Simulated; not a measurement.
# 1T-VS₂ monolayer from above and from the side

1T-VS₂ monolayer; a = 3.141 Å in the plane. The picture shows the structure after relaxing cell and atoms with PBE with D3(BJ) dispersion.

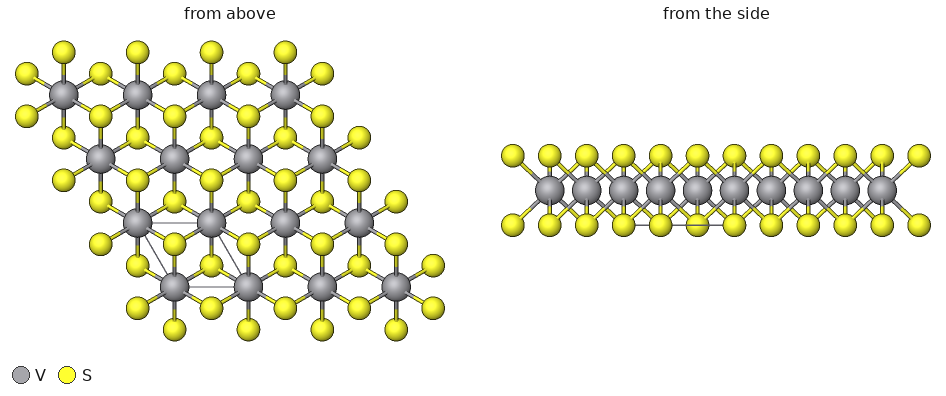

From bottom to top the planes hold S, V, S, and the layer measures 2.95 Å from the lowest to the highest nuclei. Around each V lie six S, at the corners of a distorted octahedron, 2.34 Å away. Seen from above, the upper and lower neighbours of V show at different places, turned by about 60°, which tells the octahedron from a prism.

Cost of the run (cell relaxation, PBE-D3(BJ), spin-polarised, VS2, 3 atoms, k-mesh 12×12×1, cutoff 420 eV): 37 s of wall time on 2 threads of Intel Xeon Platinum 8488C (Sapphire Rapids), shared host.
